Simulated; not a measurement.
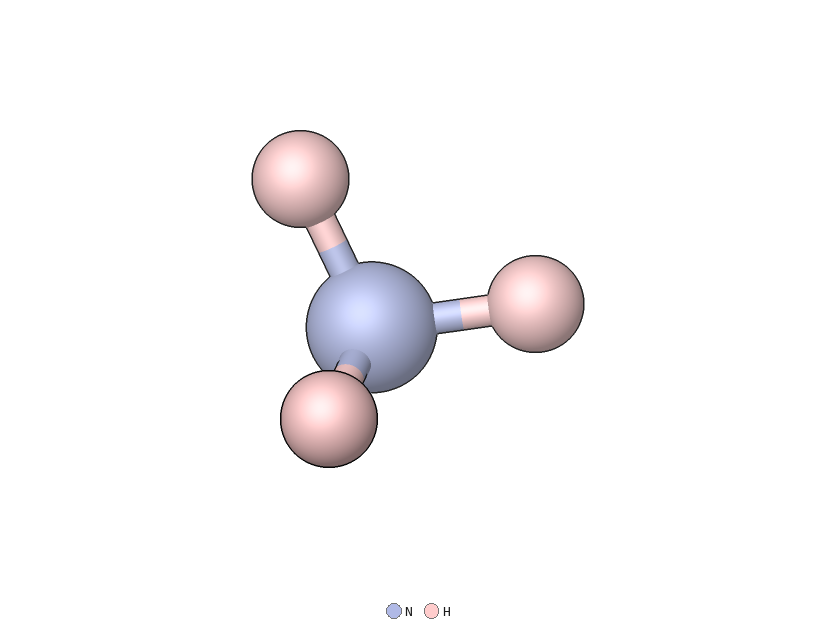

The picture shows a molecular structure as a ball-and-stick model.

What does the picture show?

Formula NH₃. The point group is C3v. Coordination: 1 N trigonal pyramidal.

More results for the same structure follow; atom numbers are the same in all pictures, views and colours differ. The geometry was computed by an optimisation with PBE0-D4/def2-TZVP.

Geometry

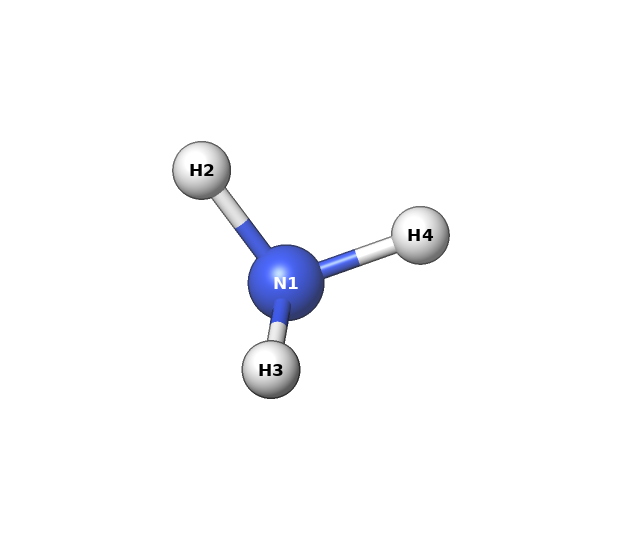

The atoms are numbered.

List the bonds and their lengths.

```
 bond  length (Å)
N1–H2       1.013
N1–H3       1.013
N1–H4       1.013
```

Electronic properties

Level of theory: RKS PBE0-D4/def2-TZVPP.

What does the calculation give?

- HOMO energy (Kohn–Sham orbital): −7.58 eV
- LUMO energy (Kohn–Sham orbital): 1.03 eV
- HOMO–LUMO gap: 8.61 eV

Charges

The questions are on Mulliken charges. Properties computed with RKS PBE0-D4/def2-TZVP.

List the Mulliken charges.

| atom | value (e) |
| --- | --- |
| N1 | −0.70 |
| H2 | 0.23 |
| H3 | 0.23 |
| H4 | 0.23 |

Thermal motion

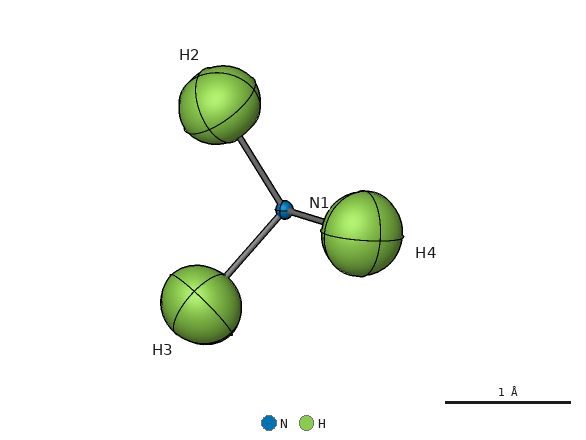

Displacement ellipsoids at the 50 % level, enlarged 3 times, from the internal vibrations of the free molecule (harmonic, no overall translation or rotation; no half-axis is drawn under 0.075 Å). Vibrations computed with RKS PBE0-D4/def2-TZVP. Temperature: 0 K (zero-point motion alone).

Give the displacement parameters, one line for each set of equivalent atoms.

```
      atom  U_eq (Å²)   rms amplitudes (Å)
        N1    0.00011  0.008, 0.008, 0.014
H2, H3, H4     0.0051  0.066, 0.073, 0.074
```

Mulliken values depend strongly on the basis set and can even reverse the polarity of a bond.

Wall time of the runs with 4 atoms in the input: PBE0-D4/def2-TZVPP, 0.2 s; PBE0-D4/def2-TZVP relaxation, 0.8 s; PBE0-D4/def2-TZVP vibrational analysis, 2.6 s. They ran on 4 threads of Arm Neoverse V1. Launch command: `dft run in.yaml --threads 4 --pin off --events-out ev --progress --plain --max-ram 9574MiB`. Each time covers all that its run computed. The hosts were shared, and the program was a development build.
